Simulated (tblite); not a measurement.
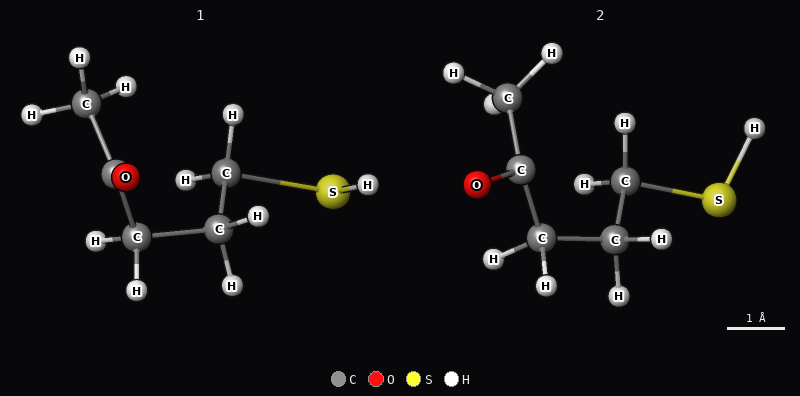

Two geometries of C₅H₁₀OS (charge −1, multiplicity 2), drawn at one scale. One is the start of a relaxation, the other its converged end. A ball-and-stick model, seen from a free direction.

Theory: GFN2-xTB geometry optimisation, gas phase (tblite 0.8.0). 

Question: Which one is relaxed?

Answer: Structure 1 is the relaxed one. After 166 geometry steps the energy has fallen by 128.1 kJ/mol. An H atom moves most after the best rigid fit: 1.37 Å. By element the largest moves are H 1.37 Å, O 0.88 Å, S 0.51 Å, C 0.39 Å. Some distances before and after: C–S 1.840 → 2.213 Å, C–O 1.369 → 1.247 Å, C–C 1.483 → 1.587 Å, H–S 1.419 → 1.325 Å. Bond angles that change, for instance: C–S–H 106.7° → 86.5°, O–C–C 113.6° → 123.2°, S–C–H 109.3° → 100.2°. Groups turn about C–S by about 85°, C–C by about 20°. Cost: 0.89 s on 1 thread of Arm Neoverse V2, with other jobs on the host.
